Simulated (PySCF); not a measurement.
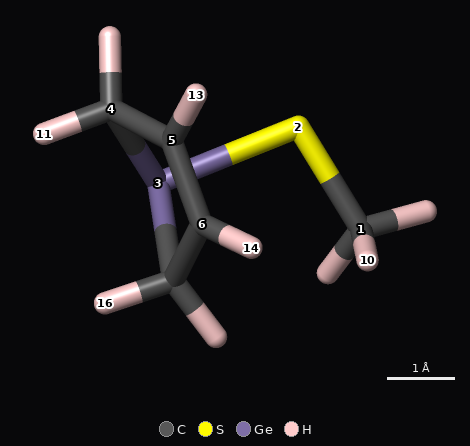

**Figure 1.** The structure (stick view, seen at a tilt; atoms are numbered from 1 in the order of the input). Sticks mark near contacts. Bond lengths as drawn: C–C 1.34 to 1.47 Å, C–Ge 2.10 to 2.12 Å, C–H 1.08 to 1.09 Å, C–S 1.82 Å and Ge–S 2.30 Å.

# Run report: C5H9GeS, EPR calculation

- system: C5H9GeS, multiplicity 2
- method: UKS B3LYP, def2-TZVP-core on Ge, pcH-1 on C H S, non-relativistic, mean-field spin-orbit, GIAO (PySCF 2.14.0)

It belongs to a series of runs on one base structure; here: H removed from Ge.

## The input
```
{"job": {"kind": "epr", "basis": "pcH-1"}, "charge": 0, "multiplicity": 2}
C      2.684545    -0.311323     0.245576
S      1.589132    -1.134369    -0.955273
Ge    -0.260681    -1.481227     0.359934
C     -1.794763    -0.835066    -0.923656
C     -1.446052     0.584611    -1.031305
C     -0.866140     1.193920     0.015907
C     -0.607375     0.417939     1.231001
H      2.663501    -0.843790     1.192183
H      3.686475    -0.333370    -0.169396
H      2.360198     0.715888     0.380170
H     -2.688294    -1.006732    -0.322370
H     -1.901011    -1.330844    -1.883779
H     -1.563162     1.091556    -1.978958
H     -0.500104     2.209305    -0.057659
H      0.148146     0.851121     1.881202
H     -1.512015     0.221325     1.807462
```

The first line tells a small driver script what to run in PySCF; the rest is the geometry in Å.

Run as:
```bash
OMP_NUM_THREADS=1 python <driver script> task.json out
```

## Output
```
UKS, coarse grid
  cycle   1  E = -2671.05372191  |g| = 1.37e+00
  cycle   2  E = -2670.81320857  |g| = 1.12e+00
  cycle   3  E = -2671.08504569  |g| = 5.07e-01
  cycle   4  E = -2671.19252289  |g| = 8.40e-02
  cycle   5  E = -2671.19659283  |g| = 3.51e-02
  cycle   6  E = -2671.19719855  |g| = 1.02e-02
  cycle   7  E = -2671.19725979  |g| = 3.56e-03
  cycle   8  E = -2671.19726468  |g| = 1.76e-03
  cycle   9  E = -2671.19727020  |g| = 6.59e-04
UKS, final grid
  cycle   1  E = -2671.19729382  |g| = 1.13e-03
  cycle   2  E = -2671.19729182  |g| = 2.23e-03
  cycle   3  E = -2671.19729456  |g| = 1.44e-04
  cycle   4  E = -2671.19729458  |g| = 7.61e-05
  cycle   5  E = -2671.19729458  |g| = 3.06e-05
  cycle   6  E = -2671.19729458  |g| = 8.81e-06
E = -2671.19729458 Eh   <S^2> = 0.7535 (exact 0.7500)
g shifts (ppm)      1          2          3
  rmc          -176       -176       -176
  gc              9          0         20
  oz_so      -18754        566      18343
  total      -18920        391      18188
hyperfine (MHz)  atom isotope    a_iso     a_fc   dipolar eigenvalues
    0   13C      -3.74      -3.78     -0.29     -0.12      0.41
    1   33S       7.34       6.13    -18.13    -14.97     33.10
    2  73Ge    -125.47    -127.75    -47.06     22.64     24.42
    3   13C      46.46      46.41    -11.84    -10.84     22.68
    4   13C      18.64      18.69     -6.76     -5.95     12.71
    5   13C      18.00      18.05     -6.07     -4.61     10.68
    6   13C      52.95      52.90    -13.33    -12.33     25.66
    7    1H      11.94      11.90     -1.57     -1.18      2.75
    8    1H       0.60       0.58     -1.10     -0.87      1.98
    9    1H       4.64       4.62     -1.27     -0.73      2.00
   10    1H       6.26       6.30     -5.48     -0.33      5.81
   11    1H      -9.04      -9.05     -5.66     -2.40      8.06
   12    1H       9.91       9.91     -3.91     -0.86      4.78
   13    1H      11.95      11.96     -3.43     -0.86      4.29
   14    1H     -10.01     -10.02     -6.25     -2.37      8.62
   15    1H       2.81       2.85     -6.09     -0.40      6.49
```

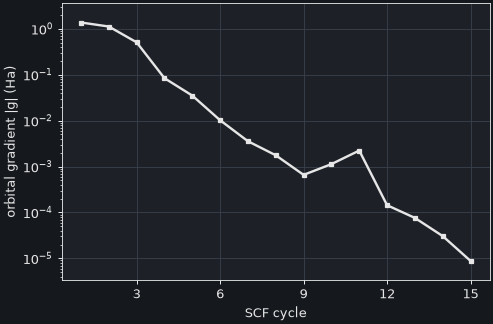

**Figure 2.** Convergence of the self-consistent field: orbital gradient |g| against the SCF cycle. All cycles printed in the log are drawn one after another.

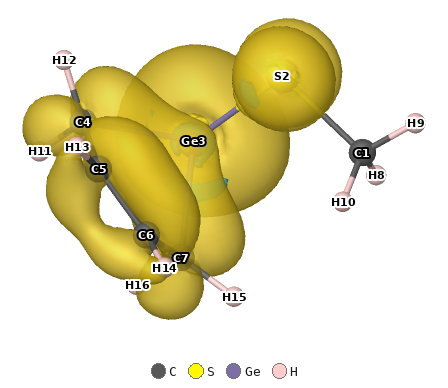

**Figure 3.** Isosurfaces of the spin density at +0.01 (yellow) and −0.01 e/Å³ (cyan), seen face on. The unpaired spin (1 electron) lies mostly on Ge3 (about 0.5), S2 (about 0.1), C7 (about 0.1) and C4 (about 0.1), in electrons by Hirshfeld's partition.

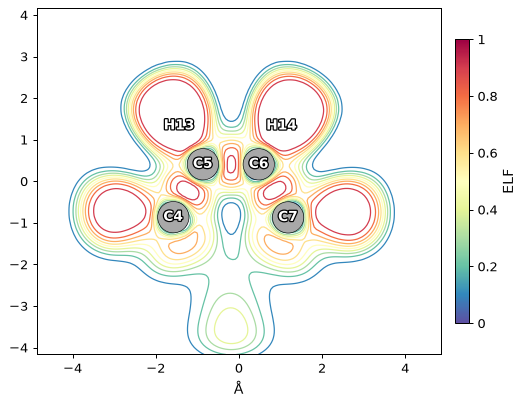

**Figure 4.** Electron localisation function on the plane of atoms C6, C5 and H13. Grey discs, where drawn, cover atomic cores. Atoms in the plane: C and H. C–C (1.34 Å): the ELF peaks at about 0.95 between the atoms (a multiple bond by its length, whose ELF region spreads away from the axis). C–H (1.08 Å): the ELF climbs to about 1 towards the hydrogen, as it does in any bond to H; a covalent bond by its length. C–C (1.46 Å): the ELF peaks at about 0.95 between the atoms, which marks a shared electron pair.

## Key numbers

```json
{"quantity": "outcome", "value": "converged"}
{"quantity": "total energy", "value": "−2671.197295 hartree"}
{"quantity": "⟨S²⟩", "value": "0.753"}
{"quantity": "isotropic g", "value": "2.0022"}
{"quantity": "hardware", "value": "1 CPU thread, shared host"}
{"quantity": "wall time", "value": "4 min"}
{"quantity": "peak memory", "value": "1.5 GiB"}
```

Hardware: one thread of Arm Neoverse V1. The machine was shared with other jobs.
